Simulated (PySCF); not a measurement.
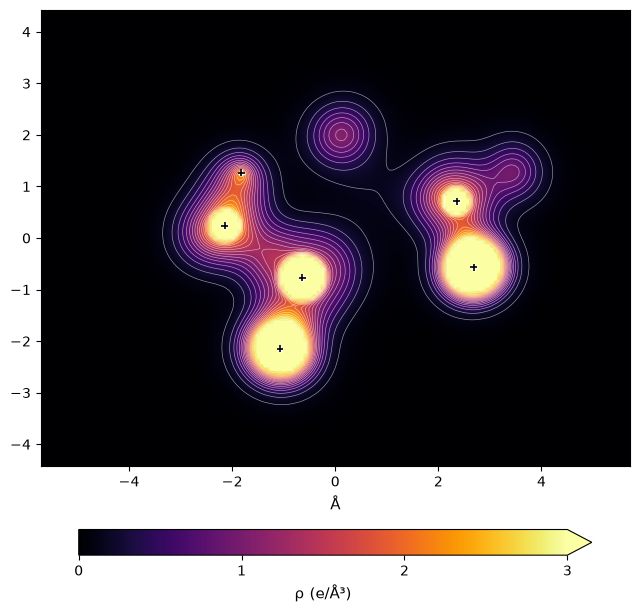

The electron density on a plane through atoms (crosses mark nuclei in the plane).

Method: PBE0/pcSseg-1, SCF density, gas phase, non-relativistic in PySCF 2.14.0.

Candidates:
A. C$_{2}$H$_{5}$AlCl$_{3}$NO (SMILES C/C(N)=[O+]/[Al-]([Cl])([Cl])[Cl])
B. C$_{2}$H$_{3}$F$_{3}$NO$_{4}$S$_{2}$ (SMILES CS(=O)(=O)[N-]S(=O)(=O)C(F)(F)F) (charge −1)
C. C$_{6}$H$_{7}$P (SMILES Cc1ccccp1)

Which system is this?

Candidate B: C$_{2}$H$_{3}$F$_{3}$NO$_{4}$S$_{2}$ on the plane of atoms C1, S2 and O4, which holds C, S, O, F and H. C–F (1.34 Å): ρ at the midpoint is about 2.4 e/Å³. S–O (1.44 Å): ρ is about 2.3 e/Å³ halfway.

Timing: 3 timed runs behind this (PBE0/pcSseg-1 NMR shielding; inputs of 13 to 15 atoms) needed 20 to 75 s of wall time each, on one thread of Arm Neoverse V1 or Arm Neoverse V2. The hosts were shared with other jobs.
